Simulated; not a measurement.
```xyz
8

N    -1.3160   -0.1397   -1.0805
C    -0.3492    0.4666   -0.5244
Si    0.6992   -0.4292    0.7662
H    -1.7967    0.4600   -1.7555
H    -0.0962    1.5105   -0.7705
H     0.6355    0.3246    2.0476
H     2.1170   -0.4388    0.3144
H     0.1986   -1.8110    0.9470
```

Geometry: PBE0-D4/def2-TZVP.

The calculation used RKS PBE0-D4/def2-TZVPP.

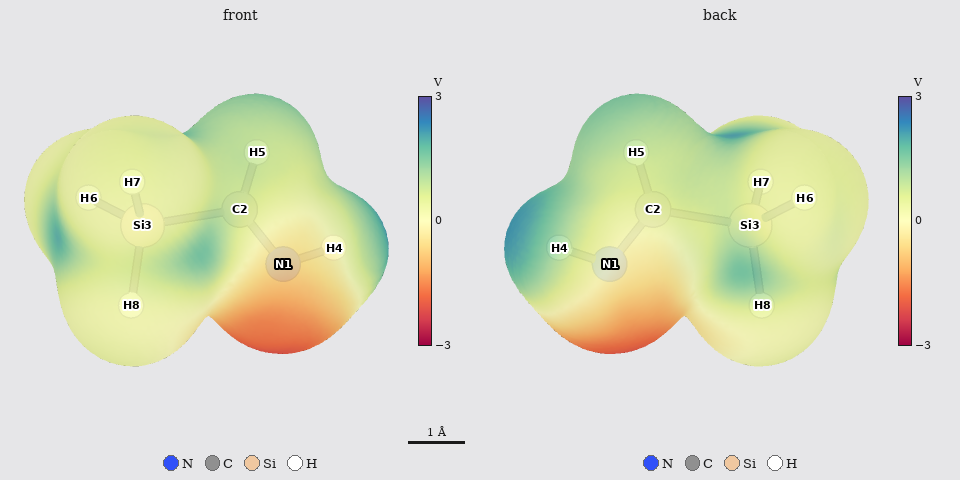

CH$_{5}$NSi (SMILES N=C[SiH3]). The molecular electrostatic potential painted on the density surface at 0.004 e/bohr³, seen from the front and from behind; the colour scale runs from red (negative) to blue (positive).

> Where is the surface potential most negative and most positive?

The most negative region (about −2.0 V, or −46 kcal/mol for a unit charge) lies over N1, the most positive (about +2.2 V, or +51 kcal/mol for a unit charge) over Si3 and H4. N1 is a likely acceptor of a hydrogen bond.

Run time: the PBE0-D4/def2-TZVPP single point behind this (8 atoms in its input) took 1.8 s (wall time) on 2 threads of Arm Neoverse V2. The host was shared with other jobs. The program was a development build.
